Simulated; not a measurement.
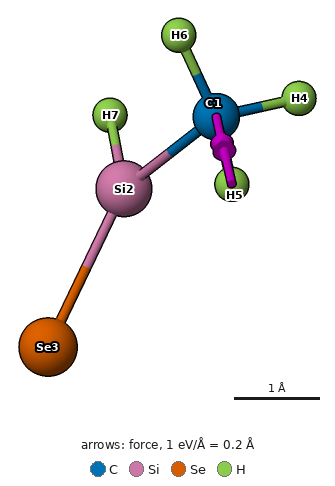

Starting geometry of CH4SeSi with the computed forces as purple arrows. Style: ball-and-stick. Shown from a free direction.

Level of theory: RKS PBE0-D4/def2-TZVP.

Input
```yaml
crystal:
  periodic: [false, false, false]
  atoms:
    - {symbol: C, position_ang: [-0.724481, 0.445696, -0.241468]}
    - {symbol: Si, position_ang: [0.827184, -0.449185, 0.237865]}
    - {symbol: Se, position_ang: [0.980870, -2.195829, 1.349012]}
    - {symbol: H, position_ang: [-0.694931, 1.469168, 0.145907]}
    - {symbol: H, position_ang: [-1.874420, -0.214902, 0.257669]}
    - {symbol: H, position_ang: [-0.788734, 0.515344, -1.332083]}
    - {symbol: H, position_ang: [2.008825, 0.277076, -0.301594]}
basis:
  gaussian: {orbitals: def2-TZVP}
hamiltonian: {xc: pbe0, dispersion: d4}
relax: {f_tol: 0.005, max_steps: 200, constraints: [{distance: [0, 4]}]}
```

Run as
```bash
dft run in.yaml --threads 2 --pin off --events-out ev --progress --plain --max-ram 4352MiB
```

**What follows when this structure is relaxed?**

It isn't relaxed: the largest force vector, on H5, is 4.69 eV/Å. The final displacements have little in common with the starting forces (cosine between the two patterns 0.08). After 5 geometry steps the energy has fallen by 0.61 kcal/mol. Largest force component left free by the constraints: 0.34 eV/Å at the start, 0.0029 eV/Å at the end. The atom that moves furthest after the best rigid fit is H5 (0.080 Å). By element the largest moves are H 0.080 Å, C 0.048 Å, Se 0.033 Å, Si 0.006 Å. Some distances before and after: C1–Si2 1.854 → 1.849 Å. Bond angles that change, for instance: Si2–C1–H4 109.7° → 113.5°, H4–C1–H6 107.1° → 109.8°. Cost: 16 s on 2 threads of Arm Neoverse V2, with other jobs on the host.
